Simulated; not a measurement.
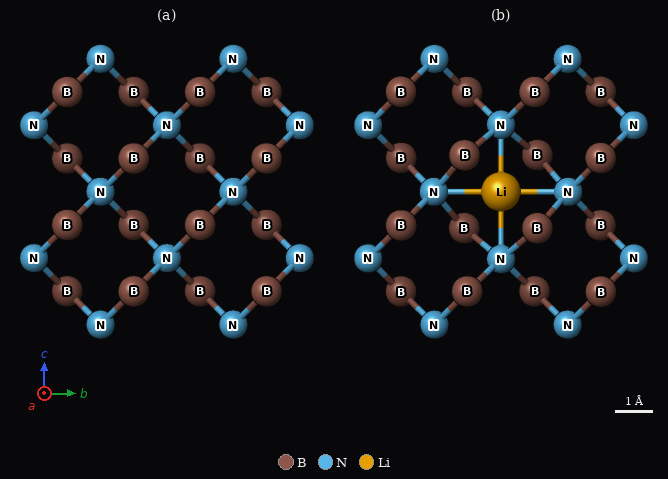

Left: perfect BN. Right: the same region with one point defect, after relaxing the atoms in a supercell of 64 sites. The picture is a ball-and-stick view of the atoms within 4.6 Å of one point, in a slice 3.4 Å thick across the line of sight, seen along the a axis.

Method: DFT, PBEsol, PAW, plane waves. Set-up: plane-wave cutoff 420 eV; k-point mesh 1 × 1 × 1; mesh shifted by (0.25, 0.25, 0.25); collinear spin. Fermi-Dirac smearing of 0.01 eV. The axes drawn are those of the host's conventional cell.

What kind of defect was made?

An extra lithium atom is put between the host's atoms (an interstitial).

The charge state of the cell is 0.

What does the relaxation do around it?

The Li atom starts with 4 B at 1.56 Å, 6 N at 1.80 Å around its place and ends with 4 B at 1.70 Å, 6 N at 1.82 to 1.83 Å. Of the host's atoms, a boron atom moves furthest from its site, by 0.14 Å. The cell's net moment is 1.00 μB.

Limits of the set-up: the periodic images lie only 7.2 Å apart, so the values are limited by the cell's size.

Cost: the PBEsol relaxation behind this (65 atoms in its input) needed 15 s on one NVIDIA H100 GPU, with 2 threads of AMD EPYC 7R13. The machine was shared, so the time is rough. The program was a development build.
